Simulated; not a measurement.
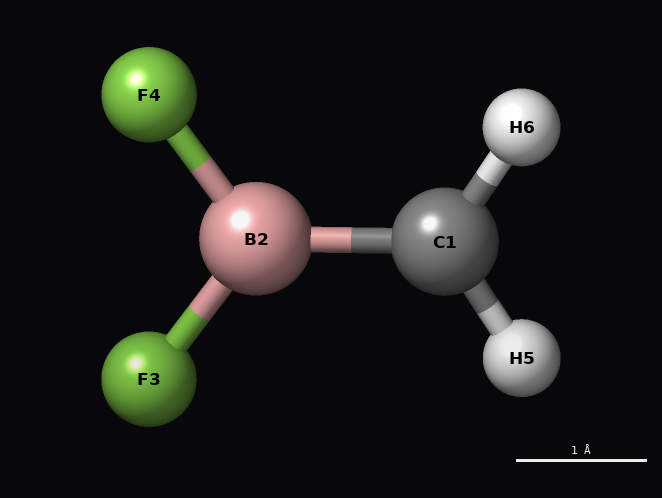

Atoms carry their numbers in the input. The species has charge −1 and is a spin singlet. Computed geometry: PBE-D4/def2-SVPD optimisation. No frequency run is at hand to confirm it as a minimum.

Give these bond angles: B2–C1–H5, H5–C1–H6, C1–B2–F3, F3–B2–F4.

```tsv
angle	degrees
B2–C1–H5	122.6
H5–C1–H6	114.8
C1–B2–F3	125.8
F3–B2–F4	108.4
```

Timing: a run of the calculation behind this (6 atoms in its input) took 24 s on 2 threads of Arm Neoverse V2. The host was shared with other jobs. The program was a development build.
